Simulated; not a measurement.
## CoH$_{3}$F: geometry relaxation (part 1 of 3)

System: CoH$_{3}$F (Pm-3m, 5 atoms in the cell).
Method: DFT PBE, scalar-relativistic, plane waves, PAW, spin-polarised.

The structure was made by a generator, so it may or may not be a known phase. Figures and captions count atoms from 1; the log counts them from 0 in places.

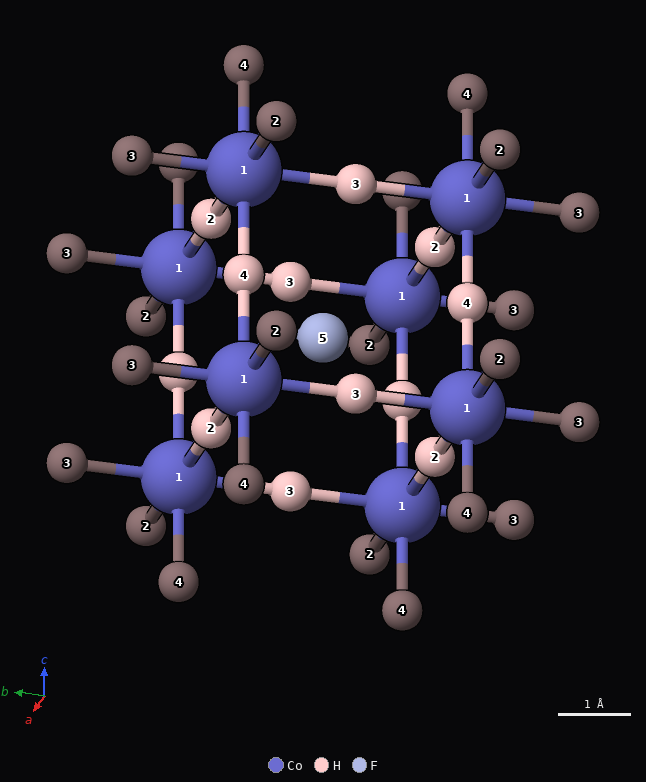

Figure 1. The input geometry (ball-and-stick view of the cell of the calculation, seen at an oblique angle; neighbours outside the cell are drawn fainter; atoms are numbered from 1 in the order of the input). An atom can appear more than once, as a periodic image.

Results in brief

- outcome: converged
- space group (tolerance 0.01 Å): Pm-3m (221)
- electrons treated: 27
- free energy: −5977.5515 eV
- Fermi energy: 5.538 eV
- gap on the k-point mesh: none (metallic)
- net moment of the cell: 1.30 μB
- integrated absolute moment: 1.44 μB
- pressure: −0.01 GPa
- final volume: 33.93 Å³
- largest force (length of the vector) at the end: under 0.001 eV/Å
- final cell: a = 3.238 Å, b = 3.238 Å, c = 3.238 Å, α = 90.00°, β = 90.00°, γ = 90.00°
- hardware: 1 thread of Intel Xeon @ 2.50GHz (Skylake/Cascade Lake), 16 GiB of memory available, shared host
- wall time: 51 s
- peak memory: 0.52 GiB

Input file
```yaml
crystal:
  lattice:
    - [3.2530342197, 0.0, 0.0]
    - [0.0, 3.2530342197, 0.0]
    - [0.0, 0.0, 3.2530342197]
  atoms:
    - { symbol: Co, position: [0.0, 0.0, 0.0], spin: 1.31 }
    - { symbol: H, position: [0.5, 0.0, 0.0] }
    - { symbol: H, position: [0.0, 0.5, 0.0] }
    - { symbol: H, position: [0.0, 0.0, 0.5] }
    - { symbol: F, position: [0.5, 0.5, 0.5], spin: 0.37 }
basis:
  ecutwfc: 420
kpoints:
  mp_grid: { grid: [12, 12, 12] }
hamiltonian:
  xc: pbe
scf:
  occupations: { method: gaussian, width: 0.1 }
output:
  forces: true
  stress: true
  eigenvalues: true
  populations: true
  write_density: true
  write_potential: true
  elf: true
  volumetric_format: npy
magnetization:
  spin_polarized: true
relax:
  adjacent_minimum: "off"
  f_tol: 0.01
  max_steps: 80
  cell: { stress_tol: 0.05 }
```

Command:
```bash
dft run input.yaml --threads 1 --pin off --max-ram 2560MiB --backend cpu --events-out ev --progress --plain --runs-dir out
```

Log
```
Engine: dft, x86_64-unknown-linux-gnu
Pseudopotentials: kind: paw
Pseudopotential: Co, paw, valence charge 17, recommended cutoff 420 eV (normal), Co.paw
Pseudopotential: H, paw, valence charge 1, recommended cutoff 420 eV (normal), H.paw
Pseudopotential: F, paw, valence charge 7, recommended cutoff 420 eV (normal), F.paw
Functional definition: PBE
  parameter kappa = 0.804
  parameter beta = 0.06672455060314922
  exchange = pbe_x(kappa = kappa, mu = beta*pi^2/3)
  correlation = pbe_c(beta = beta)
Crystal: 5 atoms, lattice volume = 34.424 Å³
Basis set: ecut = 420 eV, 691 PW (Γ), exchange–correlation on 48×48×48 points (8 copies of the dense FFT grid, shifted against one another)
Bands: 20, of which v1, the nominal top of the filled ones, is band 14 counted from 1 (13 counted from 0)
Symmetry: 48 space group operations
Space group: Pm-3m (ITA 221), of the structure as read, at distance tolerance 3.3e-5 Å
Magnetic group: BNS 221.92 (UNI 1594), of the structure as read, at distance tolerance 3.3e-5 Å
k-points: 84 of 1728
Non-local potential: Co, projectors of the file, l = 0: 3, l = 1: 2, l = 2: 3, l = 3: 1
Non-local potential: H, projectors of the file, l = 0: 2, l = 1: 1
Non-local potential: F, projectors of the file, l = 0: 2, l = 1: 2, l = 2: 1
PAW form: soft (Blöchl's): semilocal exchange-correlation on the pseudo side does not see the compensation charge
PAW one-centre angular grid: Co, 590 points (default); XC on 64 Gauss nodes
PAW one-centre angular grid: H, 110 points (default); XC on 64 Gauss nodes
PAW one-centre angular grid: F, 110 points (default); XC on 64 Gauss nodes
Starting moments: Σ|m| = 1.68 μB on 2 of 5 sites
Initial wavefunctions: pseudopotential atomic-orbital guess
Functional: x = pbe(κ = 0.804, μ = 0.2195149727645171), c = pbe(β = 0.06672455060314922)
SCF iter   1: F=—  HF=-5981.659950 eV  |F-HF|=—  |Δ(HF+E_count)|=         —  Δρ=2.95e-1 (↑2.08e-1 ↓2.95e-1)  dr2=8.00e1  dr2_m=6.02e-1  M=1.511 μB ∫|m|=1.554 μB  β_m=0.30  ethr=3.10e-3  ⟨swp⟩=5.2  Hψ=15467  notcnv=0
Mixer restart at iter 1: flushing history
preconditioner: auto → none  [metal: Δε(μ)=0.005 eV  Ē_g=12.410 eV  σ=0.100 eV  W_gap=0.03  n_scr=6 (ndim 8)  ℏωp=27.6 eV  f_vac=0.000  D(μ)=4.26/eV (n_scr^D=80)  sad-step TF]
SCF iter   2: F=—  HF=-5980.045472 eV  |F-HF|=—  |Δ(HF+E_count)|=    1.61e0  Δρ=1.07e-1 (↑5.91e-2 ↓1.07e-1)  dr2=1.50e1  dr2_m=2.69e-1  M=1.697 μB ∫|m|=1.736 μB  β_m=0.36  ethr=3.10e-3  ⟨swp⟩=3.9  Hψ=9671  notcnv=0  defer=195
SCF iter   3: F=—  HF=-5975.992749 eV  |F-HF|=—  |Δ(HF+E_count)|=    4.05e0  Δρ=4.59e-2 (↑4.59e-2 ↓4.55e-2)  dr2=1.13e0  dr2_m=1.94e-2  M=1.469 μB ∫|m|=1.522 μB  β_m=0.40  ethr=3.10e-3  ⟨swp⟩=3.4  Hψ=8027  notcnv=0  defer=194
SCF iter   4: F=—  HF=-5976.645054 eV  |F-HF|=—  |Δ(HF+E_count)|=   6.52e-1  Δρ=4.55e-2 (↑3.67e-2 ↓4.55e-2)  dr2=1.02e0  dr2_m=3.47e-2  M=1.429 μB ∫|m|=1.483 μB  β_m=0.42  ethr=3.10e-3  ⟨swp⟩=2.0  Hψ=7176  notcnv=0  defer=221
SCF iter   5: F=—  HF=-5977.214574 eV  |F-HF|=—  |Δ(HF+E_count)|=   5.70e-1  Δρ=2.49e-2 (↑1.07e-2 ↓2.49e-2)  dr2=2.61e-1  dr2_m=3.49e-2  M=1.372 μB ∫|m|=1.430 μB  β_m=0.67  ethr=3.10e-3  ⟨swp⟩=2.4  Hψ=6263  notcnv=0  defer=221
SCF iter   6: F=—  HF=-5977.539645 eV  |F-HF|=—  |Δ(HF+E_count)|=         —  Δρ=1.51e-2 (↑8.68e-3 ↓1.51e-2)  dr2=2.36e-2  dr2_m=4.36e-2  M=1.351 μB ∫|m|=1.454 μB  β_m=0.67  ethr=9.68e-4  ⟨swp⟩=2.5  Hψ=6780  notcnv=0  defer=217
Mixer restart at iter 6: flushing history
SCF iter   7: F=—  HF=-5977.552958 eV  |F-HF|=—  |Δ(HF+E_count)|=   1.33e-2  Δρ=9.46e-3 (↑9.46e-3 ↓3.34e-3)  dr2=3.57e-2  dr2_m=3.31e-3  M=1.334 μB ∫|m|=1.447 μB  β_m=0.63  ethr=8.73e-5  ⟨swp⟩=2.0  Hψ=6788  notcnv=0  defer=210
SCF iter   8: F=—  HF=-5977.555377 eV  |F-HF|=—  |Δ(HF+E_count)|=   2.42e-3  Δρ=1.55e-2 (↑2.60e-3 ↓1.55e-2)  dr2=7.81e-2  dr2_m=1.36e-2  M=1.374 μB ∫|m|=1.498 μB  β_m=0.49  ethr=8.73e-5  ⟨swp⟩=2.0  Hψ=6671  notcnv=0  defer=209  recentre
SCF iter   9: F=—  HF=-5977.550285 eV  |F-HF|=—  |Δ(HF+E_count)|=   5.09e-3  Δρ=2.98e-3 (↑2.98e-3 ↓2.40e-3)  dr2=5.03e-3  dr2_m=4.54e-4  M=1.334 μB ∫|m|=1.466 μB  β_m=0.41  ethr=8.73e-5  ⟨swp⟩=2.6  Hψ=6922  notcnv=0  defer=208
SCF iter  10: F=—  HF=-5977.549412 eV  |F-HF|=—  |Δ(HF+E_count)|=   8.74e-4  Δρ=3.45e-4 (↑2.96e-4 ↓3.45e-4)  dr2=3.79e-5  dr2_m=2.67e-5  M=1.339 μB ∫|m|=1.476 μB  β_m=0.62  ethr=1.86e-5  ⟨swp⟩=2.2  Hψ=5033  notcnv=0  defer=208
SCF iter  11: F=—  HF=-5977.549471 eV  |F-HF|=—  |Δ(HF+E_count)|=   5.91e-5  Δρ=2.88e-4 (↑2.88e-4 ↓1.71e-4)  dr2=2.32e-5  dr2_m=1.17e-5  M=1.338 μB ∫|m|=1.480 μB  β_m=0.62  ethr=1.40e-7  ⟨swp⟩=2.2  Hψ=5539  notcnv=0  defer=208
SCF iter  12: F=—  HF=-5977.549484 eV  |F-HF|=—  |Δ(HF+E_count)|=   1.33e-5  Δρ=1.36e-4 (↑8.50e-5 ↓1.36e-4)  dr2=1.34e-6  dr2_m=3.61e-6  M=1.338 μB ∫|m|=1.482 μB  β_m=0.81  ethr=8.58e-8  ⟨swp⟩=2.1  Hψ=4768  notcnv=0  defer=208
SCF iter  13: F=—  HF=-5977.549485 eV  |F-HF|=—  |Δ(HF+E_count)|=   1.41e-6  Δρ=3.58e-5 (↑3.58e-5 ↓3.14e-5)  dr2=1.24e-7  dr2_m=3.32e-7  M=1.337 μB ∫|m|=1.483 μB  β_m=0.80  ethr=4.96e-9  ⟨swp⟩=2.2  Hψ=4958  notcnv=0  defer=208
SCF iter  14: F=—  HF=-5977.549485 eV  |F-HF|=—  |Δ(HF+E_count)|=   2.66e-8  Δρ=1.79e-5 (↑1.79e-5 ↓1.38e-5)  dr2=6.83e-8  dr2_m=6.38e-8  M=1.337 μB ∫|m|=1.483 μB  β_m=0.90  ethr=4.60e-10  ⟨swp⟩=2.2  Hψ=4457  notcnv=0  defer=208
SCF iter  15: F=—  HF=-5977.549485 eV  |F-HF|=—  |Δ(HF+E_count)|=   1.10e-9  Δρ=4.05e-6 (↑1.28e-6 ↓4.05e-6)  dr2=2.96e-9  dr2_m=1.89e-9  M=1.338 μB ∫|m|=1.483 μB  β_m=0.95  ethr=2.53e-10  ⟨swp⟩=2.1  Hψ=4629  notcnv=0  defer=208
SCF iter  16: F=-5977.549485 eV  HF=-5977.549485 eV  |F-HF|=4.11e-9  |Δ(HF+E_count)|=  3.27e-10  Δρ=3.53e-6 (↑8.16e-7 ↓3.53e-6)  dr2=4.63e-9  dr2_m=7.58e-10  M=1.338 μB ∫|m|=1.483 μB  ethr=1.10e-11  ⟨swp⟩=9.9  Hψ=20125  notcnv=0
SCF 1 converged in 16 iterations: F = -5977.549485 eV  dr2 = 4.63e-9
  greatest PAW one-centre occupation: 1.001 electrons in one spin orbital (limit 2), on the Co atom at site 0 (counted from 0), in its partial waves of l = 1
relax step   1: F+E_penalty+E_count = -5977.54948539 eV  Δ(F+E_penalty+E_count) = +0.000e0 eV  max|allowed force component| = 1.405e-29 eV/Å  Δτ_max = 0.0000 Å  P = -1.277 GPa  Ω = 34.424 Å³  (16 SCF iters, dr2 threshold 1.00e-7 eV, accepted)
Crystal: 5 atoms, lattice volume = 34.117 Å³
Initial density: handed on by an earlier stage of this run
Starting moments: Σ|m| = 1.68 μB on 2 of 5 sites; this step starts from the density that it was given
Initial wavefunctions: those handed on with the density
iter 1 solved again at ethr=1.24e-5 eV; its pass at ethr=3.10e-3 eV (dr2=3.35e-3 eV) is discarded
SCF iter   1: F=—  HF=-5977.552485 eV  |F-HF|=—  |Δ(HF+E_count)|=         —  Δρ=2.55e-3 (↑1.07e-3 ↓2.55e-3)  dr2=3.06e-3  dr2_m=6.41e-4  M=1.324 μB ∫|m|=1.466 μB  β_m=0.30  ethr=1.24e-5  ⟨swp⟩=2.0  Hψ=15445  notcnv=0
preconditioner: auto → none  [metal: Δε(μ)=0.001 eV  Ē_g=13.125 eV  σ=0.100 eV  W_gap=0.01  n_scr=6 (ndim 8)  ℏωp=27.7 eV  f_vac=0.000  D(μ)=8.94/eV (n_scr^D=178)]
SCF iter   2: F=—  HF=-5977.552493 eV  |F-HF|=—  |Δ(HF+E_count)|=   7.88e-6  Δρ=1.43e-3 (↑1.43e-3 ↓6.20e-4)  dr2=5.33e-4  dr2_m=1.20e-4  M=1.326 μB ∫|m|=1.468 μB  β_m=0.30  ethr=1.13e-5  ⟨swp⟩=2.2  Hψ=4540  notcnv=0
SCF iter   3: F=—  HF=-5977.552306 eV  |F-HF|=—  |Δ(HF+E_count)|=         —  Δρ=1.04e-3 (↑6.30e-4 ↓1.04e-3)  dr2=1.53e-4  dr2_m=1.93e-4  M=1.321 μB ∫|m|=1.463 μB  β_m=0.30  ethr=1.97e-6  ⟨swp⟩=2.2  Hψ=4564  notcnv=0
Mixer restart at iter 3: flushing history
SCF iter   4: F=—  HF=-5977.552326 eV  |F-HF|=—  |Δ(HF+E_count)|=   1.98e-5  Δρ=7.09e-4 (↑7.09e-4 ↓5.43e-4)  dr2=3.66e-5  dr2_m=1.04e-4  M=1.320 μB ∫|m|=1.462 μB  β_m=0.47  ethr=5.66e-7  ⟨swp⟩=2.1  Hψ=4146  notcnv=0
SCF iter   5: F=—  HF=-5977.552333 eV  |F-HF|=—  |Δ(HF+E_count)|=   7.14e-6  Δρ=9.35e-4 (↑2.55e-4 ↓9.35e-4)  dr2=1.63e-4  dr2_m=9.70e-5  M=1.315 μB ∫|m|=1.458 μB  β_m=0.31  ethr=1.36e-7  ⟨swp⟩=2.0  Hψ=5715  notcnv=0
SCF iter   6: F=—  HF=-5977.552341 eV  |F-HF|=—  |Δ(HF+E_count)|=   7.64e-6  Δρ=2.87e-4 (↑2.87e-4 ↓1.88e-4)  dr2=5.63e-6  dr2_m=1.66e-5  M=1.315 μB ∫|m|=1.457 μB  β_m=0.61  ethr=1.36e-7  ⟨swp⟩=2.0  Hψ=5664  notcnv=0
SCF iter   7: F=—  HF=-5977.552340 eV  |F-HF|=—  |Δ(HF+E_count)|=   8.58e-7  Δρ=1.44e-4 (↑7.08e-5 ↓1.44e-4)  dr2=1.28e-5  dr2_m=4.68e-7  M=1.312 μB ∫|m|=1.454 μB  β_m=0.43  ethr=2.09e-8  ⟨swp⟩=2.0  Hψ=5014  notcnv=0
SCF iter   8: F=—  HF=-5977.552340 eV  |F-HF|=—  |Δ(HF+E_count)|=   5.89e-7  Δρ=6.93e-5 (↑3.57e-5 ↓6.93e-5)  dr2=2.64e-6  dr2_m=1.14e-7  M=1.312 μB ∫|m|=1.454 μB  β_m=0.61  ethr=2.09e-8  ⟨swp⟩=2.0  Hψ=4087  notcnv=0
SCF iter   9: F=—  HF=-5977.552341 eV  |F-HF|=—  |Δ(HF+E_count)|=   2.22e-7  Δρ=1.88e-5 (↑4.04e-6 ↓1.88e-5)  dr2=1.33e-7  dr2_m=2.24e-8  M=1.312 μB ∫|m|=1.454 μB  β_m=0.80  ethr=9.79e-9  ⟨swp⟩=1.6  Hψ=3793  notcnv=0
SCF iter  10: F=-5977.552341 eV  HF=-5977.552341 eV  |F-HF|=1.15e-7  |Δ(HF+E_count)|=   9.09e-8  Δρ=1.79e-5 (↑5.34e-6 ↓1.79e-5)  dr2=1.30e-7  dr2_m=1.61e-8  M=1.312 μB ∫|m|=1.454 μB  ethr=4.94e-10  ⟨swp⟩=5.1  Hψ=18387  notcnv=0
SCF 2 converged in 10 iterations: F = -5977.552341 eV  dr2 = 1.30e-7
relax step   2: F+E_penalty+E_count = -5977.55234068 eV  Δ(F+E_penalty+E_count) = -2.855e-3 eV  max|allowed force component| = 2.457e-30 eV/Å  Δτ_max = 0.0000 Å  P = -0.429 GPa  Ω = 34.117 Å³  energy of the carried Pulay correction = +1.214e-3 eV  (10 SCF iters, dr2 threshold 5.00e-7 eV, accepted)
Crystal: 5 atoms, lattice volume = 33.963 Å³
iter 1 solved again at ethr=1.66e-6 eV; its pass at ethr=3.10e-3 eV (dr2=4.49e-4 eV) is discarded
```
